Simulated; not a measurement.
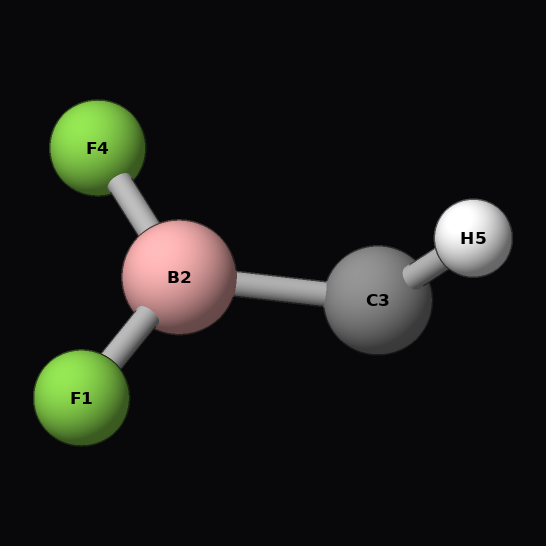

The questions are on Mulliken charges. The computed structure is the end point of a PBE-D4/def2-SVP optimisation. No frequency run is at hand to confirm it as a minimum. Properties computed with RKS PBE-D4/def2-SVP.

List the Mulliken charges.

```json
{"atom": "F1", "value (e)": "−0.07"}
{"atom": "B2", "value (e)": "0.07"}
{"atom": "C3", "value (e)": "−0.04"}
{"atom": "F4", "value (e)": "−0.07"}
{"atom": "H5", "value (e)": "0.10"}
```

Mulliken values depend strongly on the basis set and can even reverse the polarity of a bond.

Time and hardware: the run behind this (5 atoms in its input) took 15 s (wall time) on 2 threads of Intel Xeon Platinum 8488C. The host was shared, so the time is rough. The program was a development build.
